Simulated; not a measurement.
**Alloy of GaN and ScN (9 of 48 Ga sites exchanged), 96 atoms**

Aim: relax the alloy cell and compare the gap by PBEsol and r²SCAN.

Method: density functional theory, PAW datasets, plane waves.

### 1 The system as built

96 atoms (39 Ga, 9 Sc, 48 N); a = 9.838 Å, b = 11.360 Å, c = 10.093 Å, α = 90.00°, β = 90.00°, γ = 90.00°. All atoms were shaken off their sites by about 0.02 Å along each axis.

Steps to follow: (2) PBEsol cell relaxation at the single k point (¼, ¼, ¼), on 1 × NVIDIA H100 80GB HBM3 with 4 threads of AMD EPYC 7R13; (3) r²SCAN single point at the single k point (¼, ¼, ¼), on 1 × NVIDIA H100 80GB HBM3 with 4 threads of AMD EPYC 7R13.

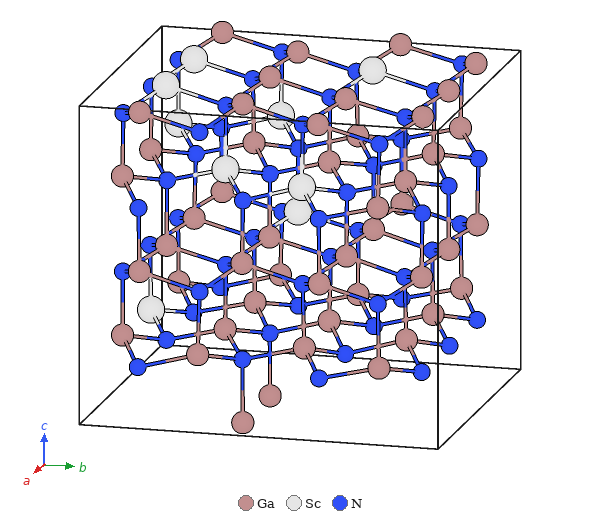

Start, viewed slightly off an axis; gallium pink, scandium white, nitrogen blue. Atoms on faces are repeated.

### 2 PBEsol relaxation of the cell and the positions

in.yaml

```yaml
crystal:
  lattice:
    - [9.838278, 0.000000, 0.000000]
    - [0.000000, 11.360265, 0.000000]
    - [0.000000, 0.000000, 10.092927]
  atoms:
    - { symbol: Ga, position: [0.161830, 0.084115, 0.244104] }
    - { symbol: Ga, position: [0.003519, 0.330778, 0.246067] }
    - { symbol: Ga, position: [0.499644, 0.083792, 0.744200] }
    - { symbol: Ga, position: [0.329388, 0.335261, 0.241958] }
    - { symbol: Ga, position: [0.331234, 0.333052, 0.742760] }
    - { symbol: Ga, position: [0.165688, 0.584600, 0.244525] }
    - { symbol: Ga, position: [0.167369, 0.584389, 0.742740] }
    - { symbol: Ga, position: [0.000039, 0.835388, 0.241711] }
    - { symbol: Ga, position: [0.001268, 0.832405, 0.744513] }
    - { symbol: Ga, position: [0.833848, 0.082321, 0.245845] }
    - { symbol: Ga, position: [0.829835, 0.081012, 0.743841] }
    - { symbol: Ga, position: [0.670081, 0.330641, 0.242836] }
    - { symbol: Ga, position: [0.500773, 0.581700, 0.245314] }
    - { symbol: Ga, position: [0.502036, 0.582153, 0.744354] }
    - { symbol: Ga, position: [0.334097, 0.832549, 0.243497] }
    - { symbol: Ga, position: [0.332302, 0.832907, 0.746621] }
    - { symbol: Ga, position: [0.829304, 0.587933, 0.243099] }
    - { symbol: Ga, position: [0.663896, 0.834303, 0.245974] }
    - { symbol: Ga, position: [0.668630, 0.833191, 0.744351] }
    - { symbol: Ga, position: [0.997133, 0.167144, 0.492860] }
    - { symbol: Ga, position: [0.999631, 0.168356, 0.993035] }
    - { symbol: Ga, position: [0.332957, 0.166376, 0.493510] }
    - { symbol: Ga, position: [0.165230, 0.416777, 0.991892] }
    - { symbol: Ga, position: [0.998115, 0.668584, 0.492903] }
    - { symbol: Ga, position: [0.999000, 0.664876, 0.992669] }
    - { symbol: Ga, position: [0.665901, 0.166505, 0.491952] }
    - { symbol: Ga, position: [0.499514, 0.415248, 0.495205] }
    - { symbol: Ga, position: [0.496894, 0.416034, 0.996426] }
    - { symbol: Ga, position: [0.331792, 0.665814, 0.496331] }
    - { symbol: Ga, position: [0.170792, 0.918177, 0.490303] }
    - { symbol: Ga, position: [0.168226, 0.914076, 0.995257] }
    - { symbol: Ga, position: [0.832104, 0.414984, 0.496201] }
    - { symbol: Ga, position: [0.832094, 0.417123, 0.996510] }
    - { symbol: Ga, position: [0.664351, 0.667384, 0.496262] }
    - { symbol: Ga, position: [0.668321, 0.666388, 0.991000] }
    - { symbol: Ga, position: [0.499194, 0.914526, 0.494797] }
    - { symbol: Ga, position: [0.500836, 0.914774, 0.993051] }
    - { symbol: Ga, position: [0.834786, 0.916312, 0.492070] }
    - { symbol: Ga, position: [0.830303, 0.918553, 0.994333] }
    - { symbol: Sc, position: [0.165160, 0.083764, 0.742738] }
    - { symbol: Sc, position: [0.004514, 0.332517, 0.746082] }
    - { symbol: Sc, position: [0.501044, 0.085145, 0.242570] }
    - { symbol: Sc, position: [0.670076, 0.331370, 0.744477] }
    - { symbol: Sc, position: [0.832636, 0.581840, 0.748356] }
    - { symbol: Sc, position: [0.333010, 0.166380, 0.992267] }
    - { symbol: Sc, position: [0.167845, 0.417392, 0.492565] }
    - { symbol: Sc, position: [0.668125, 0.164944, 0.994793] }
    - { symbol: Sc, position: [0.332432, 0.664019, 0.995424] }
    - { symbol: N, position: [0.000900, 0.162986, 0.193358] }
    - { symbol: N, position: [0.998580, 0.164666, 0.692152] }
    - { symbol: N, position: [0.334077, 0.164752, 0.197617] }
    - { symbol: N, position: [0.331863, 0.171158, 0.695348] }
    - { symbol: N, position: [0.163908, 0.418036, 0.195658] }
    - { symbol: N, position: [0.167131, 0.419017, 0.690380] }
    - { symbol: N, position: [0.998369, 0.667840, 0.196126] }
    - { symbol: N, position: [0.999710, 0.667348, 0.696923] }
    - { symbol: N, position: [0.665708, 0.165540, 0.194904] }
    - { symbol: N, position: [0.664634, 0.167369, 0.695675] }
    - { symbol: N, position: [0.502970, 0.416518, 0.194347] }
    - { symbol: N, position: [0.502542, 0.416877, 0.694196] }
    - { symbol: N, position: [0.336704, 0.668336, 0.194325] }
    - { symbol: N, position: [0.334012, 0.667416, 0.697733] }
    - { symbol: N, position: [0.169929, 0.917460, 0.191351] }
    - { symbol: N, position: [0.165702, 0.920520, 0.696300] }
    - { symbol: N, position: [0.833261, 0.416079, 0.194913] }
    - { symbol: N, position: [0.831510, 0.417299, 0.692967] }
    - { symbol: N, position: [0.668001, 0.664765, 0.189826] }
    - { symbol: N, position: [0.664898, 0.669015, 0.696305] }
    - { symbol: N, position: [0.500183, 0.916787, 0.192909] }
    - { symbol: N, position: [0.499170, 0.914092, 0.693889] }
    - { symbol: N, position: [0.832072, 0.915671, 0.193458] }
    - { symbol: N, position: [0.834450, 0.918177, 0.692371] }
    - { symbol: N, position: [0.165665, 0.082661, 0.445542] }
    - { symbol: N, position: [0.166524, 0.084583, 0.942295] }
    - { symbol: N, position: [0.997331, 0.334654, 0.442103] }
    - { symbol: N, position: [0.998119, 0.334598, 0.943181] }
    - { symbol: N, position: [0.500455, 0.081855, 0.445056] }
    - { symbol: N, position: [0.497977, 0.086385, 0.941723] }
    - { symbol: N, position: [0.332993, 0.333471, 0.444887] }
    - { symbol: N, position: [0.336115, 0.330793, 0.943508] }
    - { symbol: N, position: [0.166361, 0.585738, 0.444640] }
    - { symbol: N, position: [0.168653, 0.580679, 0.943994] }
    - { symbol: N, position: [0.002235, 0.832705, 0.443273] }
    - { symbol: N, position: [0.997391, 0.836052, 0.944091] }
    - { symbol: N, position: [0.836955, 0.083832, 0.446256] }
    - { symbol: N, position: [0.835807, 0.084896, 0.943268] }
    - { symbol: N, position: [0.668562, 0.332597, 0.444111] }
    - { symbol: N, position: [0.669821, 0.333422, 0.944088] }
    - { symbol: N, position: [0.497910, 0.585466, 0.446179] }
    - { symbol: N, position: [0.498513, 0.583872, 0.946259] }
    - { symbol: N, position: [0.334244, 0.830614, 0.443648] }
    - { symbol: N, position: [0.333191, 0.837567, 0.944033] }
    - { symbol: N, position: [0.834988, 0.584544, 0.445316] }
    - { symbol: N, position: [0.832257, 0.584459, 0.944383] }
    - { symbol: N, position: [0.666718, 0.830257, 0.443796] }
    - { symbol: N, position: [0.668696, 0.832628, 0.945686] }
  symmetry: { detect: false }
kpoints:
  mp_grid: { grid: [1, 1, 1], shift: [0.25, 0.25, 0.25] }
hamiltonian:
  xc: pbesol
scf:
  occupations: { method: fermi_dirac, width: 0.01 }
relax:
  f_tol: 0.03
  max_steps: 80
  escape_saddle: false
  adjacent_minimum: "off"
  cell: { fix: [alpha, beta, gamma] }
output:
  forces: true
  eigenvalues: true
  populations: true
```

Started as:

```bash
> dft run in.yaml --threads 4 --pin off --max-ram 61750MiB --runs-dir r --events-out ev --progress --plain --backend cuda --devices 0, --max-vram 37GiB
```

The log of the run:

```text
Pseudopotentials: kind: paw
Functional definition: PBEsol
  exchange = pbesol_x
  correlation = pbesol_c
Crystal: 96 atoms, lattice volume = 1128.040 Å³
Basis set: ecut = 420 eV, 22045 PW (Γ), exchange–correlation on 144×160×144 points (8 copies of the dense FFT grid, shifted against one another)
Bands: 519, of which v1, the nominal top of the filled ones, is band 423 counted from 1 (422 counted from 0)
Symmetry: 1 space group operations
k-points: 1
Non-local potential: Ga, projectors of the file, l = 0: 2, l = 1: 2, l = 2: 3, l = 3: 1
Non-local potential: Sc, projectors of the file, l = 0: 3, l = 1: 2, l = 2: 3, l = 3: 1
Non-local potential: N, projectors of the file, l = 0: 2, l = 1: 2, l = 2: 1
PAW form: soft (Blöchl's): semilocal exchange-correlation on the pseudo side does not see the compensation charge
PAW frozen core: Ga, regenerated for the run's functional, and the local potential with it (the file was generated under x = pbe(κ = 0.804, μ = 0.2195149727645171), c = pbe(β = 0.06672455060314922))
PAW frozen core: Sc, regenerated for the run's functional, and the local potential with it (the file was generated under x = pbe(κ = 0.804, μ = 0.2195149727645171), c = pbe(β = 0.06672455060314922))
PAW frozen core: N, regenerated for the run's functional, and the local potential with it (the file was generated under x = pbe(κ = 0.804, μ = 0.2195149727645171), c = pbe(β = 0.06672455060314922))
PAW one-centre angular grid: Ga, 590 points (default); XC on 64 Gauss nodes
PAW one-centre angular grid: Sc, 590 points (default); XC on 64 Gauss nodes
PAW one-centre angular grid: N, 110 points (default); XC on 64 Gauss nodes
Initial density: superposition of atomic densities (neutral atoms: chi_scale 0, normalization atom), corrected by the library's trained network
Initial wavefunctions: pseudopotential atomic-orbital guess
Functional: x = pbesol(κ = 0.804, μ = 0.12345679012345678), c = pbesol(β = 0.046)
SCF iter   1: F=—  HF=-183222.190930 eV  |F-HF|=—  |Δ(HF+E_count)|=         —  Δρ=1.22e-2  dr2=1.66e0  ethr=1.77e-3  ⟨swp⟩=6.0  Hψ=2004  notcnv=0  defer=82
preconditioner: auto → Resta (q_TF=auto, 2.601 Å⁻¹)  ε∞=4.9  [insulator: Δε(μ)=2.921 eV  Ē_g=16.168 eV  σ=0.010 eV  W_gap=1.00  n_scr=328 (ndim 8)  ℏωp=31.8 eV  f_vac=0.009  D(μ)=0.00/eV (n_scr^D=0)  ε∞_Penn≈4.9]
SCF iter   2: F=—  HF=-183221.726727 eV  |F-HF|=—  |Δ(HF+E_count)|=   4.64e-1  Δρ=2.42e-3  dr2=7.71e-2  ethr=1.97e-4  ⟨swp⟩=2.0  Hψ=725  notcnv=0  defer=92
SCF iter   3: F=—  HF=-183221.711934 eV  |F-HF|=—  |Δ(HF+E_count)|=   1.48e-2  Δρ=1.01e-3  dr2=1.20e-2  ethr=9.11e-6  ⟨swp⟩=4.0  Hψ=848  notcnv=0  defer=92
SCF iter   4: F=—  HF=-183221.708820 eV  |F-HF|=—  |Δ(HF+E_count)|=   3.11e-3  Δρ=3.89e-4  dr2=1.53e-3  ethr=1.41e-6  ⟨swp⟩=2.0  Hψ=575  notcnv=0  defer=92
SCF iter   5: F=—  HF=-183221.708823 eV  |F-HF|=—  |Δ(HF+E_count)|=   2.80e-6  Δρ=1.68e-4  dr2=3.32e-4  ethr=1.81e-7  ⟨swp⟩=2.0  Hψ=812  notcnv=0  defer=92
SCF iter   6: F=—  HF=-183221.708798 eV  |F-HF|=—  |Δ(HF+E_count)|=   2.42e-5  Δρ=4.87e-5  dr2=2.40e-5  ethr=3.92e-8  ⟨swp⟩=2.0  Hψ=775  notcnv=0  defer=92
SCF iter   7: F=—  HF=-183221.712144 eV  |F-HF|=—  |Δ(HF+E_count)|=   3.35e-3  Δρ=1.95e-5  dr2=3.93e-6  ethr=2.84e-9  ⟨swp⟩=2.0  Hψ=925  notcnv=0  defer=92
SCF iter   8: F=—  HF=-183221.712143 eV  |F-HF|=—  |Δ(HF+E_count)|=   7.58e-7  Δρ=5.61e-6  dr2=3.16e-7  ethr=4.65e-10  ⟨swp⟩=2.0  Hψ=814  notcnv=0  defer=92
SCF iter   9: F=-183221.712144 eV  HF=-183221.712144 eV  |F-HF|=5.82e-10  |Δ(HF+E_count)|=   2.28e-7  Δρ=1.81e-6  dr2=3.90e-8  ethr=1.18e-11  ⟨swp⟩=11.0  Hψ=2373  notcnv=0
SCF 1 converged in 9 iterations: F = -183221.712144 eV  dr2 = 3.90e-8
relax step   1: F+E_penalty+E_count = -183221.71214368 eV  Δ(F+E_penalty+E_count) = +0.000e0 eV  max|allowed force component| = 3.341e0 eV/Å  Δτ_max = 0.0000 Å  P = +2.765 GPa  Ω = 1128.040 Å³  fix = [alpha, beta, gamma]  reactions: alpha -0.106, beta -0.047, gamma -0.398 GPa/rad  (9 SCF iters, dr2 threshold 1.00e-7 eV, accepted)
[... from here on, the SCF cycles and remarks between the steps are left out ...]
relax step   2: F+E_penalty+E_count = -183226.43589178 eV  Δ(F+E_penalty+E_count) = -4.724e0 eV  max|allowed force component| = 1.017e0 eV/Å  Δτ_max = 0.1377 Å  P = -0.714 GPa  Ω = 1145.762 Å³  energy of the carried Pulay correction = -5.333e-2 eV  fix = [alpha, beta, gamma]  reactions: alpha -0.046, beta -0.109, gamma -0.169 GPa/rad  (8 SCF iters, dr2 threshold 9.60e-6 eV, accepted)
relax step   3: F+E_penalty+E_count = -183227.51977811 eV  Δ(F+E_penalty+E_count) = -1.084e0 eV  max|allowed force component| = 2.393e-1 eV/Å  Δτ_max = 0.0914 Å  P = +0.220 GPa  Ω = 1137.843 Å³  energy of the carried Pulay correction = -2.960e-2 eV  fix = [alpha, beta, gamma]  reactions: alpha +0.102, beta -0.021, gamma +0.047 GPa/rad  (7 SCF iters, dr2 threshold 9.60e-6 eV, accepted)
relax step   4: F+E_penalty+E_count = -183227.54275172 eV  Δ(F+E_penalty+E_count) = -2.297e-2 eV  max|allowed force component| = 3.514e-2 eV/Å  Δτ_max = 0.0280 Å  P = +0.041 GPa  Ω = 1138.736 Å³  energy of the carried Pulay correction = -3.229e-2 eV  fix = [alpha, beta, gamma]  reactions: alpha +0.078, beta -0.021, gamma +0.030 GPa/rad  (6 SCF iters, dr2 threshold 3.58e-6 eV, accepted)
relax step   5: F+E_penalty+E_count = -183227.54296015 eV  Δ(F+E_penalty+E_count) = -2.084e-4 eV  max|allowed force component| = 4.119e-3 eV/Å  Δτ_max = 0.0041 Å  P = -0.002 GPa  Ω = 1139.024 Å³  energy of the carried Pulay correction = -3.315e-2 eV  fix = [alpha, beta, gamma]  reactions: alpha +0.082, beta -0.019, gamma +0.032 GPa/rad  (6 SCF iters, dr2 threshold 7.72e-8 eV, accepted)
relax step   6: F+E_penalty+E_count = -183227.60876770 eV  Δ(F+E_penalty+E_count) = -6.581e-2 eV  max|allowed force component| = 5.247e-3 eV/Å  Δτ_max = 0.0000 Å  P = +0.075 GPa  Ω = 1139.024 Å³  fix = [alpha, beta, gamma]  reactions: alpha +0.078, beta -0.020, gamma +0.035 GPa/rad  stress off target by 2.80e-1 GPa on what of the cell is left free  SCF on the basis re-selected at this cell (its en [...]
relax step   7: F+E_penalty+E_count = -183227.60820614 eV  Δ(F+E_penalty+E_count) = +5.616e-4 eV  max|allowed force component| = 6.065e-3 eV/Å  Δτ_max = 0.0031 Å  P = -0.004 GPa  Ω = 1139.595 Å³  energy of the carried Pulay correction = -1.765e-3 eV  fix = [alpha, beta, gamma]  reactions: alpha +0.076, beta -0.021, gamma +0.036 GPa/rad  (6 SCF iters, dr2 threshold 1.96e-7 eV, accepted)
relax step   8: F+E_penalty+E_count = -183227.61015048 eV  Δ(F+E_penalty+E_count) = -1.944e-3 eV  max|allowed force component| = 6.062e-3 eV/Å  Δτ_max = 0.0000 Å  P = -0.004 GPa  Ω = 1139.595 Å³  fix = [alpha, beta, gamma]  reactions: alpha +0.075, beta -0.021, gamma +0.036 GPa/rad  stress off target by 1.25e-2 GPa on what of the cell is left free  SCF on the basis re-selected at this cell (its en [...]
SCF converged after 9 iterations
Free energy (F): -183227.610150 eV
Harris-Foulkes:  -183227.610150 eV  (|F-HF|=2.91e-11)
Internal energy: -183227.610150 eV  (E = F + TS)
E sigma→0 (E₀):  -183227.610150 eV
Fermi energy:    10.682914 eV
--- Per-component energies (eV) ---
  E_band       = -1566.947966
  E_kinetic    = 13170.820798
  E_local      = -86634.802346  (includes V_loc(G=0)·N_el)
  E_nonlocal   = 19699.752134
  E_hartree    = 38773.624693
  E_xc         = -6458.159295
  E_vxc        = -7078.819395  (∫ρ·V_xc dr)
  E_paw        = -90457.227456  (= ΣΔE_a)
  E_vpaw       = -18271.150629  (= ΣTr[D̂ρ^β])
  E_aug_tail   = 0.002087  (compensation charges beyond the density's cutoff)
  E_ewald      = -71357.786869
  E_core_change = 36.166104  (= ΣΔE_core)
  E_smearing   = -0.000000  (= −TS)
  E_closure    = -0.000000  (closes the sum)
  Σ components = -183227.610150   (vs F -183227.610150, Δ=0.00e0)
--- Forces (eV/Å), atoms counted from 1 ---
  atom   1  Ga     0.00194342     0.00122353     0.00035054
  atom   2  Ga    -0.00075489     0.00015543     0.00271046
  atom   3  Ga    -0.00016499    -0.00012621     0.00448039
[... 33 atoms left out ...]
  atom  37  Ga    -0.00071979     0.00163277     0.00416878
[... 2 atoms left out ...]
  atom  40  Sc     0.00010759     0.00071735    -0.00468312
[... 2 atoms left out ...]
  atom  43  Sc     0.00199211     0.00094611    -0.00394181
  atom  44  Sc    -0.00024723    -0.00338206    -0.00297180
  atom  45  Sc     0.00326667     0.00155021    -0.00268777
  atom  46  Sc     0.00009640    -0.00074660    -0.00606247
[... 1 atom left out ...]
  atom  48  Sc     0.00070107    -0.00017442    -0.00534542
[... 48 atoms left out ...]
  max |Σ_I F_I| component: 1.06e-6 eV/Å
--- Stress (GPa, compression-positive) ---
       -0.012529      -0.036488       0.020554
       -0.036488      -0.008509      -0.075392
        0.020554      -0.075392       0.009768
  P = ⅓ Tr σ = -0.0038 GPa (-0.038 kbar)
--- Band table (eV) ---
  k-point 0: bands = [... 411 lower levels ..., "8.6625", "8.6767", "8.7173", "8.7645", "8.7937", "8.8023", "8.8424", "8.8865", "8.9232", "8.9418", "9.0658", "9.0880", "12.2768", "12.8105", "12.8726", "12.9665", "13.0202", "13.0812", "13.1384", "13.1688", "13.2092", "13.2838", "13.3498", "13.3835", ... 84 higher levels ...]
--- Relaxed structure (6 steps of the walk, 6 accepted, 2 SCFs on fresh bases) ---
  F+E_penalty+E_count = -183227.61015048 eV   max|allowed force component| = 6.062e-3 eV/Å   (the final SCF, on the basis selected at the relaxed cell)
  cell:  # Å, volume = 1139.5955 Å³
    - [9.721684459417547, -1.497986233586519e-143, 2.8778312293813875e-144]
    - [-1.7297255251269334e-143, 11.244828790514424, -5.275848532360643e-144]
    - [2.9523195539368366e-144, -4.687280983337369e-144, 10.424526641233559]
  atoms:
    - { symbol: Ga, position: [0.16538218126042356, 0.08306796952398446, 0.2532191009388004] }
    - { symbol: Ga, position: [-0.002713086127716902, 0.33094801848402516, 0.24847987149925557] }
[... 94 atoms left out; the next input holds them all, rounded ...]
--- Löwdin populations: 96 sites ---
  site symbol       q [e]
     0     Ga     12.2959
     1     Ga     12.2724
[... 94 atoms left out ...]
  spilling = 0.002266 (of n_electrons = 846.000000)
```

Wall time 57 s (1 × NVIDIA H100 80GB HBM3 with 4 threads of AMD EPYC 7R13, shared host); peak host memory 1.4 GiB.

The walk (solves on a freshly chosen basis count as rows, and their energies jump a little):

```
accepted step  energy change (eV)  largest force component (eV/Å)  SCF cycles  pressure (GPa)
            1               0.000                           3.341           9            2.77
            2              -4.724                           1.017           8           -0.71
            3              -5.808                           0.239           7            0.22
            4              -5.831                           0.035           6            0.04
            5              -5.831                           0.004           6            0.00
            6              -5.897                           0.005           6            0.08
            7              -5.896                           0.006           6            0.00
            8              -5.898                           0.006           9            0.00
```

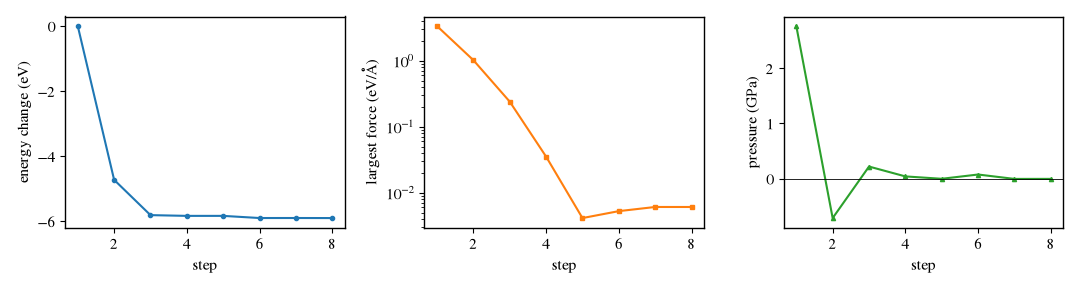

Energy, largest force component and pressure along the relaxation.

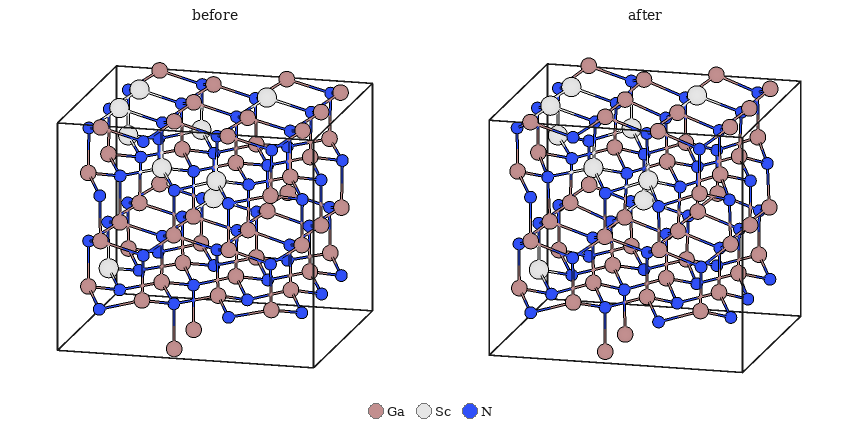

Before and after, at one scale.

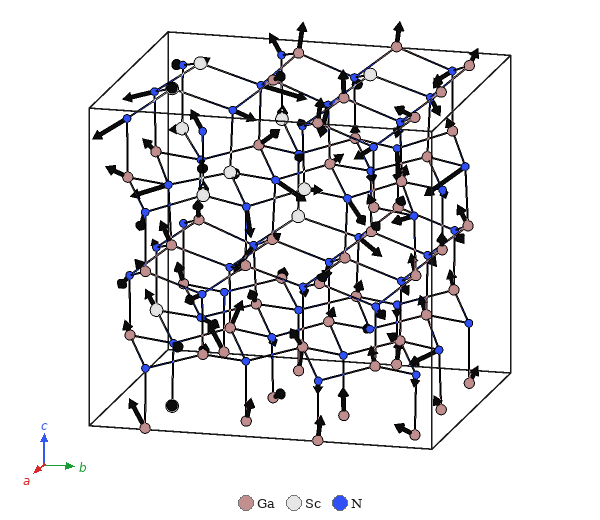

The relaxed cell; black arrows show the larger shifts of the atoms, drawn 8 times longer.

|  | before | after | change |
| --- | --- | --- | --- |
| a (Å) | 9.838 | 9.722 | -1.19 % |
| b (Å) | 11.360 | 11.245 | -1.02 % |
| c (Å) | 10.093 | 10.425 | +3.29 % |
| volume (Å³/atom) | 11.750 | 11.871 | +1.02 % |

Bond lengths by pair after relaxation (within a distance cut, which drops stretched bonds):

```
pair  count  mean (Å)  spread (Å)  least   most
Ga–N    156     1.958       0.016  1.926  2.001
N–Sc     36     2.061       0.017  2.025  2.098
```

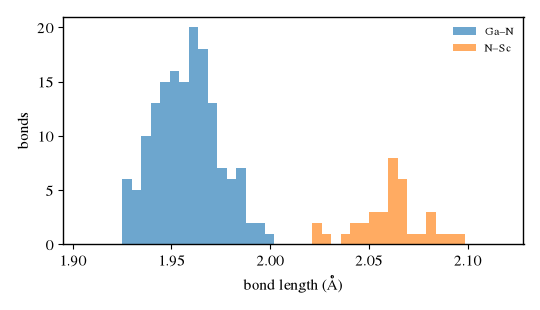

Spread of the bond lengths.

Top filled level 9.088 eV, lowest empty level 12.277 eV: 3.19 eV apart at the single k point (¼, ¼, ¼).

(Part 1 of 2 ends here.)
